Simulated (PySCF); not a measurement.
## Run report: GaH₃, excited-state calculation

- system: GaH₃, SMILES [GaH3]
- method: ADC(2)/pcseg-2, RHF, sfX2C (PySCF 2.14.0)

The geometry was optimised with mPWPW91/cc-pV(D+d)Z.

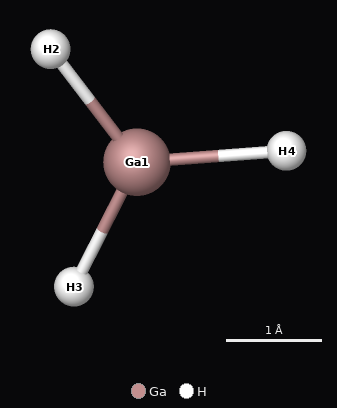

*The structure (ball-and-stick view, seen at a tilt; atoms are numbered from 1 in the order of the input). Sticks mark near contacts.*

Bond lengths as drawn: Ga–H 1.58 Å.

**Input file (run.py)**
```python
from pyscf import gto, scf, adc

mol = gto.Mole()
mol.atom = [
    ('Ga', (0.069777, -0.007407, 0.003612)),
    ('H', (1.334972, 0.369684, 0.870982)),
    ('H', (-0.473948, -1.490489, 0.003185)),
    ('H', (-0.651632, 1.098570, -0.863308)),
]
mol.verbose = 4
mol.basis = 'pcseg-2'
mol.max_memory = 1860
mol.charge = 0
mol.build()

hf = scf.RHF(mol)
hf = hf.x2c()
hf.kernel()

myadc = adc.ADC(hf, frozen=9)
myadc.method = 'adc(2)'

myadc.method_type = 'ee'
e, vec, osc, x = myadc.kernel(nroots=5)

roots = e * 27.211386
print('root  energy (eV)  strength')
for i, (w, f) in enumerate(zip(roots, osc), 1):
    print('%3d %10.4f %10.5f' % (i, w, f))
```

Machine: 1 thread of Intel Xeon @ 2.50GHz (Skylake/Cascade Lake), 189 GiB of memory available, shared host.

Command:
```bash
OMP_NUM_THREADS=1 python run.py
```

**Output**
```
PySCF version 2.14.0

[INPUT] num. atoms = 4
[INPUT] num. electrons = 34
[INPUT] charge = 0
[INPUT] spin (= nelec alpha-beta = 2S) = 0
[INPUT] symmetry False subgroup None
[INPUT] Mole.unit = angstrom
[INPUT] Symbol           X                Y                Z      unit          X                Y                Z       unit  Magmom
[INPUT]  1 Ga     0.069777000000  -0.007407000000   0.003612000000 AA    0.131859419794  -0.013997201405   0.006825690762 Bohr   0.0
[INPUT]  2 H      1.334972000000   0.369684000000   0.870982000000 AA    2.522731463963   0.698601512634   1.645917439426 Bohr   0.0
[INPUT]  3 H     -0.473948000000  -1.490489000000   0.003185000000 AA   -0.895631917285  -2.816616001677   0.006018777707 Bohr   0.0
[INPUT]  4 H     -0.651632000000   1.098570000000  -0.863308000000 AA   -1.231406014003   2.075996428663  -1.631415681146 Bohr   0.0

nuclear repulsion = 31.7355407729193
number of shells = 13
number of NR pGTOs = 167
number of NR cGTOs = 85
basis = pcseg-2
ecp = {}

******** <class 'pyscf.x2c.sfx2c1e.sfX2C1eRHF'> ********
method = sfX2C1eRHF
initial guess = minao
damping factor = 0
level_shift factor = 0
DIIS = <class 'pyscf.scf.diis.CDIIS'>
diis_start_cycle = 1
diis_space = 8
diis_damp = 0
SCF conv_tol = 1e-09
SCF conv_tol_grad = None
SCF max_cycles = 50
direct_scf = True
direct_scf_tol = 1e-13

******** <class 'pyscf.x2c.sfx2c1e.SpinFreeX2CHelper'> ********
approx = 1e
xuncontract = 1
Set gradient conv threshold to 3.16228e-05
Initial guess from minao.
init E= -1939.31201848821
  HOMO = -0.322559414470623  LUMO = -0.0090586438740452  gap/eV = 8.53079
cycle= 1 E= -1940.10170411935  delta_E= -0.79  |g|= 0.194  |ddm|= 1.27
  HOMO = -0.435276103117035  LUMO = 0.0149460649988082  gap/eV = 12.25117
cycle= 2 E= -1940.11579538081  delta_E= -0.0141  |g|= 0.0843  |ddm|= 0.277
  HOMO = -0.427371605980411  LUMO = 0.0241873835084272  gap/eV = 12.28755
cycle= 3 E= -1940.11718052821  delta_E= -0.00139  |g|= 0.0258  |ddm|= 0.0799
  HOMO = -0.426430608623379  LUMO = 0.0267707377224919  gap/eV = 12.33224
cycle= 4 E= -1940.11740192667  delta_E= -0.000221  |g|= 0.00277  |ddm|= 0.0434
  HOMO = -0.42693923598895  LUMO = 0.0263208984613392  gap/eV = 12.33384
cycle= 5 E= -1940.11740471628  delta_E= -2.79e-06  |g|= 0.000367  |ddm|= 0.00503
  HOMO = -0.42694712969294  LUMO = 0.0263134027897154  gap/eV = 12.33385
cycle= 6 E= -1940.11740475156  delta_E= -3.53e-08  |g|= 2.94e-05  |ddm|= 0.000631
  HOMO = -0.426945144066859  LUMO = 0.0263150370202476  gap/eV = 12.33384
cycle= 7 E= -1940.11740475206  delta_E= -4.99e-10  |g|= 5.38e-06  |ddm|= 6.74e-05
  HOMO = -0.426944890213715  LUMO = 0.026315408043331  gap/eV = 12.33384
Extra cycle  E= -1940.11740475207  delta_E= -1.23e-11  |g|= 1.66e-06  |ddm|= 7.72e-06
converged SCF energy = -1940.11740475207

******** <class 'pyscf.adc.radc.RADC'> ********
******** ADC Orbital Information ********
Number of Frozen Occupied Orbitals: 9
Number of Frozen Virtual Orbitals: 0
Number of Active Occupied Orbitals: 8
Number of Active Virtual Orbitals: 68
*****************************************
Reference correlation energy (doubles): -0.17287595
MP2 correlation energy of reference state (a.u.) = -0.17287595

******** <class 'pyscf.adc.radc_ee.RADCEE'> ********
max_space = 12
max_cycle = 50
conv_tol = 1e-08

*************************************************************
        ADC calculation summary (singlet states only)
*************************************************************
adc(2) root 0  |  Energy (Eh) =   0.2055224956  |  Energy (eV) =   5.59255196  |  Osc. strength = 0.00000000  |  conv = True
adc(2) root 1  |  Energy (Eh) =   0.2055273165  |  Energy (eV) =   5.59268315  |  Osc. strength = 0.00000000  |  conv = True
adc(2) root 2  |  Energy (Eh) =   0.3303348791  |  Energy (eV) =   8.98886991  |  Osc. strength = 0.33485148  |  conv = True
adc(2) root 3  |  Energy (Eh) =   0.3303393996  |  Energy (eV) =   8.98899292  |  Osc. strength = 0.33483261  |  conv = True
adc(2) root 4  |  Energy (Eh) =   0.3361648765  |  Energy (eV) =   9.14751222  |  Osc. strength = 0.00000001  |  conv = True
root  energy (eV)  strength
  1     5.5926    0.00000
  2     5.5927    0.00000
  3     8.9889    0.33485
  4     8.9890    0.33483
  5     9.1475    0.00000
```

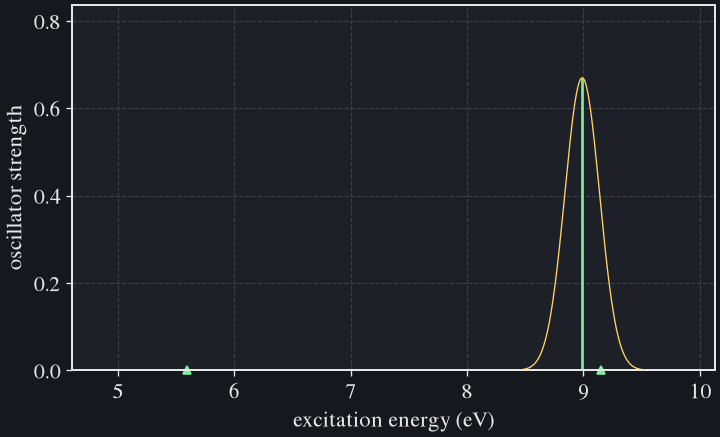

*Computed excitations as sticks (degenerate states added up, dark ones marked on the axis), with a Gaussian envelope of 0.35 eV full width at half maximum, scaled to the tallest.*

Of the 5 states the lowest lies at 5.59 eV (f = 0.000); the strongest line is at 8.99 eV, or 138 nm (f = 0.670, summed over 2 states that lie within 0.004 eV).

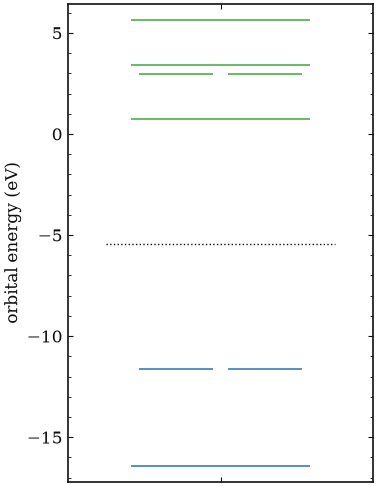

*Orbital energies near the frontier (SCF reference); the dotted line parts filled from empty levels, and levels within 0.02 eV of each other stand side by side.*

Highest filled −11.62 eV, lowest empty 0.72 eV, 12.34 eV apart.

**Key numbers**

| quantity | value |
| --- | --- |
| outcome | converged |
| SCF energy | −1940.117405 hartree |
| correlation energy | −0.172876 hartree |
| basis functions | 85 |
| HOMO of the SCF reference | −11.62 eV |
| LUMO of the SCF reference | 0.72 eV |
| lowest excitation | 5.59 eV |
| wall time | 35 s |
| peak memory | 0.6 GiB |
